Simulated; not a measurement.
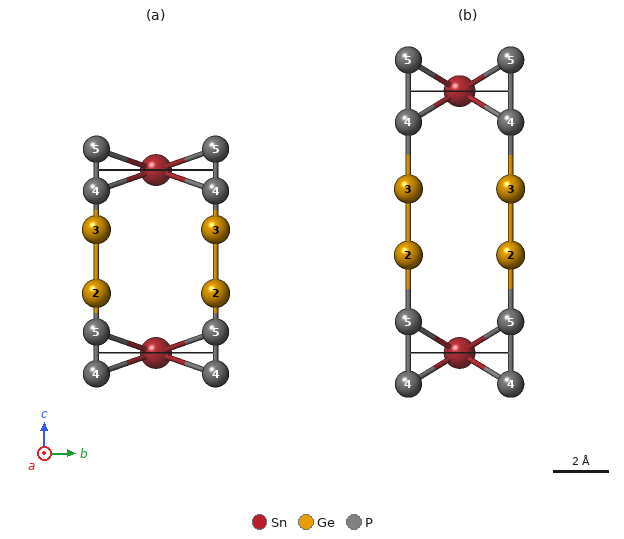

The structure of solid SnGe₂P₂ (a generated structure, set up in P4/mmm) (coarse preliminary run) before (left) and after (right) a relaxation, at one scale.

The picture is a ball-and-stick view of the cell of the calculation, seen along the a axis.

Theory: DFT PBE, scalar-relativistic, plane waves, PAW.

Input file:
```yaml
crystal:
  lattice:
    - [4.36182326, 0.0, 0.0]
    - [0.0, 4.36182326, 0.0]
    - [0.0, 0.0, 6.69533978]
  atoms:
    - { symbol: Sn, position: [0.5, 0.5, 0.0] }
    - { symbol: Ge, position: [0.0, 0.0, 0.32559706] }
    - { symbol: Ge, position: [0.0, 0.0, 0.67440294] }
    - { symbol: P, position: [0.0, 0.0, 0.8857167] }
    - { symbol: P, position: [0.0, 0.0, 0.1142833] }
basis:
  ecutwfc: 420
kpoints:
  mp_grid: { grid: [4, 4, 4] }
hamiltonian:
  xc: pbe
scf:
  occupations: { method: gaussian, width: 0.1 }
  lower_state_search: "off"
output:
  forces: true
  stress: true
  eigenvalues: true
relax:
  adjacent_minimum: "off"
  f_tol: 0.04
  max_steps: 70
  cell: { stress_tol: 0.4 }
```

Run as
```bash
dft run input.yaml --threads 1 --pin off --max-ram 2560MiB --backend cpu --events-out ev --progress --plain --runs-dir out
```

**What changed between the two?**

The largest moves relative to the cell, 0.46 Å, are those of Ge2 and Ge3. Ge3 goes along −c. By element the largest moves are Ge 0.46 Å, P 0.05 Å. Sn stays in place. The drawn cell changes as follows: a = b 4.362 → 3.744 Å (−14.2 %), c 6.695 → 9.584 Å (+43.1 %); the volume changes by +5.5 %. Among the contacts that change: Ge2–P5 1.415 → 2.440 Å, P4–P5 1.530 → 2.282 Å, Sn1–P4 3.178 → 2.883 Å, Ge2–Ge3 2.335 → 2.421 Å. The space group stays P4/mmm (No. 123). The energy falls by 7786 meV per atom in 16 accepted moves (19 points after the start). The largest force component goes from 66 to 0.034 eV/Å. Pressure: 96.80 GPa at the start and 0.01 GPa at the end. The line search rejected the trial step at point 12 of the run, counted from 0. The SCF was repeated twice at an unchanged geometry on a basis and grid sized afresh for the cell, which shifted the energy by 94.3 meV per atom at most. The run took 86 s on 1 thread of Arm Neoverse V2 (shared host), peak memory 0.42 GiB.
